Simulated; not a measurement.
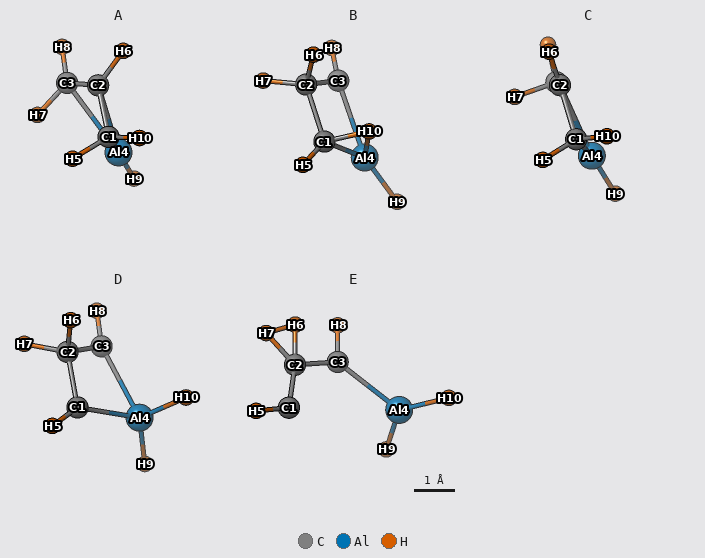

5 geometries from one relaxation of C3H6Al (charge +1), in shuffled order. The picture is a ball-and-stick view, seen at a tilt.



Theory: RKS PBE-D4/def2-SVP. (force threshold 0.03 eV/Å; at most 250 steps)

Question: Order the frames from highest to lowest energy.

Answer: E, D, B, C, A. They are steps 0, 9, 17, 27, 40, at +785.0 kJ/mol, +473.1 kJ/mol, +287.7 kJ/mol, +132.5 kJ/mol relative to the last. The atom that moves furthest after the best rigid fit is H10 (2.67 Å). By element the largest moves are H 2.67 Å, C 1.40 Å, Al 1.17 Å. Some distances before and after: C1–H10 4.241 → 1.102 Å, H6–H7 0.843 → 3.144 Å, Al4–H7 4.118 → 2.261 Å, C1–Al4 3.507 → 1.964 Å. New bonds form: C1–Al4 (3.51 → 1.96 Å), C1–H10 (4.24 → 1.10 Å), C3–H7 (2.16 → 1.12 Å). Bonds break: Al4–H10 (1.57 → 2.76 Å), C2–H7 (1.09 → 2.17 Å), H6–H7 (0.84 → 3.14 Å). Bond angles that change, for instance: C2–C3–Al4 134.4° → 70.7°, C3–C2–H6 76.5° → 118.4°, C1–C2–H6 158.8° → 119.3°. The energy falls by 785.0 kJ/mol in 40 geometry steps. Largest force component: 5.9 eV/Å at the start, 0.021 eV/Å at the end.

The run behind this (10 atoms in its input) needed 48 s on 2 threads of Intel Xeon at 2.3 GHz. Launch command: `dft run in.yaml --threads 2 --pin off --events-out ev --progress --plain --max-ram 4352MiB`. The host was shared with other jobs. The program was a development build.
